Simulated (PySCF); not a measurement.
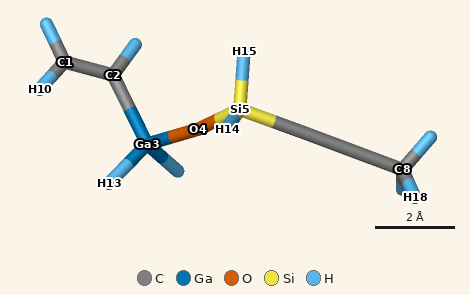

Fig. 1: The structure as given in the input (stick view, seen at a tilt; atoms are numbered from 1 in the order of the input). Sticks mark near contacts.

# Run report: C5H10GaOSi (charge −1), NMR shielding calculation

C5H10GaOSi, charge −1, computed with GIAO B3LYP/6-31G* NMR shielding, non-relativistic, gas phase (PySCF 2.14.0).

The geometry comes from this level: GFN2-xTB. Figures and captions count atoms from 1; the log counts them from 0 in places.

**What the program printed**
```
coarse grid: 69632 points
cycle   1  E = -2485.6375160819  dE =  2.332e-01  |g| = 1.149e+00  |ddm| = 4.244e+00
cycle   2  E = -2484.7266028849  dE =  9.109e-01  |g| = 2.334e+00  |ddm| = 3.505e+00
cycle   3  E = -2485.8751457662  dE = -1.149e+00  |g| = 3.959e-01  |ddm| = 2.807e+00
cycle   4  E = -2485.9079284548  dE = -3.278e-02  |g| = 1.092e-01  |ddm| = 4.662e-01
cycle   5  E = -2485.9097288781  dE = -1.800e-03  |g| = 3.438e-02  |ddm| = 9.803e-02
cycle   6  E = -2485.9099284344  dE = -1.996e-04  |g| = 1.266e-02  |ddm| = 3.536e-02
cycle   7  E = -2485.9099627309  dE = -3.430e-05  |g| = 5.746e-03  |ddm| = 1.437e-02
cycle   8  E = -2485.9099707170  dE = -7.986e-06  |g| = 1.059e-03  |ddm| = 5.651e-03
final grid: 146184 points
cycle   9  E = -2485.9099703843  dE =  8.073e-07  |g| = 2.114e-03  |ddm| = 3.007e-03
cycle  10  E = -2485.9099658932  dE =  4.491e-06  |g| = 4.641e-03  |ddm| = 5.498e-03
cycle  11  E = -2485.9099715202  dE = -5.627e-06  |g| = 4.212e-04  |ddm| = 3.886e-03
cycle  12  E = -2485.9099715653  dE = -4.513e-08  |g| = 5.772e-05  |ddm| = 3.635e-04
cycle  13  E = -2485.9099715662  dE = -9.122e-10  |g| = 9.231e-06  |ddm| = 6.773e-05
```

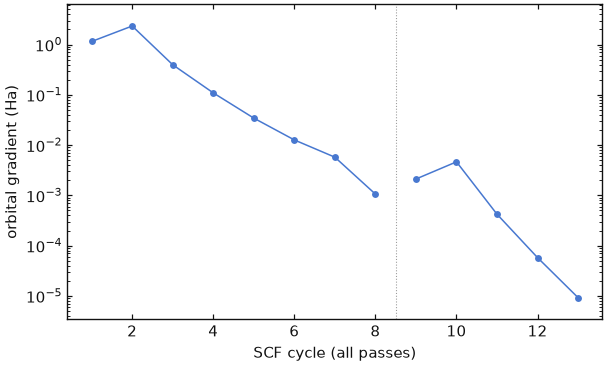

Fig. 2: Convergence of the self-consistent field: orbital gradient against the SCF cycle. The dotted line marks the change from a coarse to the final integration grid. The first 8 cycles use a coarse grid, the final grid takes over at cycle 9, and the field converges after 13 cycles in all.

```
converged SCF energy = -2485.9099715662

GIAO shielding tensors (ppm)
atom      isotropic    diamagn.    paramagn.     s11        s22        s33       span
  0 C       76.647     254.337    -177.690    -27.281     99.556    157.666    184.947
  1 C       37.768     249.238    -211.470    -90.295     26.109    177.490    267.785
  2 Ga    1665.454    2644.220    -978.766   1622.467   1663.458   1710.437     87.969
  3 O      301.898     392.310     -90.412    219.658    311.724    374.313    154.655
  4 Si     477.570     885.325    -407.755    429.510    439.424    563.776    134.267
  5 C      106.811     267.456    -160.645     22.120     30.492    267.822    245.702
  6 C      109.062     251.590    -142.528     27.246     32.863    267.077    239.831
  7 C      185.440     257.430     -71.990    178.857    179.682    197.782     18.926
  8 H       27.189      28.884      -1.694     24.520     25.887     31.161      6.641
  9 H       27.080      32.563      -5.483     24.576     25.074     31.590      7.014
 10 H       25.594      30.351      -4.757     21.205     26.524     29.053      7.848
 11 H       27.723      32.130      -4.406     20.758     24.052     38.361     17.603
 12 H       27.888      32.215      -4.327     21.535     23.940     38.188     16.653
 13 H       27.289      31.462      -4.172     23.224     25.992     32.652      9.428
 14 H       27.285      32.495      -5.210     23.256     26.314     32.285      9.029
 15 H       30.947      29.426       1.521     26.484     29.613     36.742     10.258
 16 H       30.741      33.061      -2.320     26.287     29.782     36.153      9.866
 17 H       30.925      28.707       2.219     26.424     29.576     36.777     10.353
```

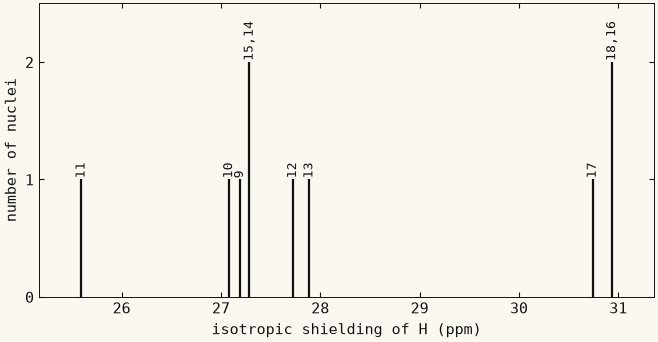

Fig. 3: Isotropic shieldings of the hydrogen nuclei in this fixed geometry, labelled by atom number; shielding grows to the right, so chemical shift grows to the left. The least shielded is H11 (25.6 ppm), the most shielded H16 (30.9 ppm).

This output came from the following input.

**Input**
```
{"job": {"xc": "B3LYP", "basis": "6-31G*", "kind": "nmr", "pop": false}, "charge": -1, "multiplicity": 1}
C      4.396173    -0.099708     0.976413
C      3.183454    -0.640338     1.029415
Ga     1.982897    -0.881954    -0.583561
O      0.581172     0.299422    -0.374663
Si    -0.525226     1.379555    -0.046126
C     -2.250893     0.675309    -0.161193
C     -3.354182     0.200946    -0.238503
C     -4.689069    -0.367971    -0.332471
H      5.030484     0.069173     1.847211
H      4.829632     0.202521     0.030123
H      2.831842    -0.913124     2.033022
H      1.285601    -2.289168    -0.675529
H      2.669875    -0.482899    -1.938541
H     -0.478937     2.500899    -1.010899
H     -0.398269     1.902517     1.333363
H     -5.251270    -0.168241     0.581974
H     -4.625274    -1.447617    -0.476274
H     -5.226771     0.066995    -1.177238
```

The first line tells a small driver script what to run in PySCF; the rest is the geometry in Å.

Run as:
```bash
OMP_NUM_THREADS=1 python <driver script> task.json out
```

**Summary**

```csv
quantity,value
outcome,converged
total energy,−2485.909972 hartree
HOMO,−2.11 eV
LUMO,3.85 eV
"isotropic shielding, C",37.8 to 185.4 ppm
"isotropic shielding, Ga",1665.5 ppm
"isotropic shielding, O",301.9 ppm
"isotropic shielding, Si",477.6 ppm
"isotropic shielding, H",25.6 to 30.9 ppm
hardware,"1 CPU thread, shared host"
wall time,20 s
peak memory,0.91 GiB
```

**Remarks**

Spin–orbit coupling is left out, which matters for the heavy atoms.

Hardware: one thread of AMD EPYC 7B13. The machine was shared with other jobs.
